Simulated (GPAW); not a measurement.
# Where the electrons go in BaBi₃

BaBi₃ in the cubic space group Pm3̄m; a = 5.167 Å. Plotted is the density by PBE in GPAW (a 450 eV cutoff and 5 × 5 × 5 k-points) minus the superposed densities of free spherical atoms, in a plane that holds the shortest Bi–Bi distance. The cell and the atoms were relaxed with PBE first. Orange marks more electrons than in the free atoms, purple fewer; grey discs hide the 0.65 Å about each nucleus in or near the plane.

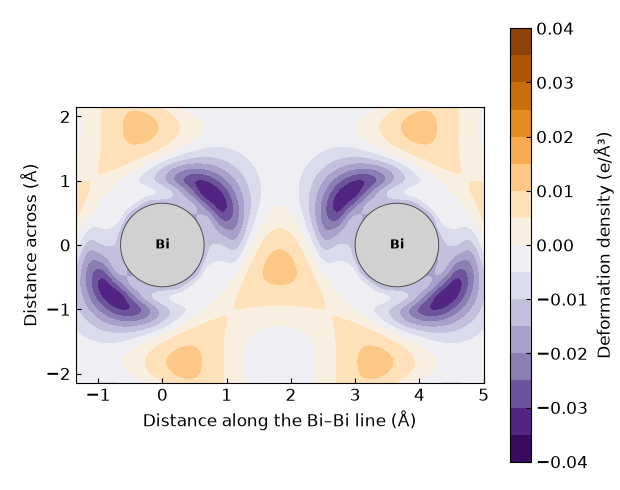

The two atoms are 3.65 Å apart, and the deformation density between them is highest about halfway, at 0.010 e/Å³. There is no strong ridge between the nuclei, as is usual for metals, whose bonding electrons are spread over the whole crystal. In the whole cell, more than half an ångström from the nuclei, the deformation density runs from −0.040 to 0.020 e/Å³. The run says nothing on whether this crystal structure is the stable one.

Unless a measurement is named, the values are calculated.

Measured cost: 20 s on 4 MPI ranks of Arm Neoverse N1, shared host (GPAW, SCF and density, PBE, BaBi3, 4 atoms, k-mesh 5×5×5, cutoff 450 eV).
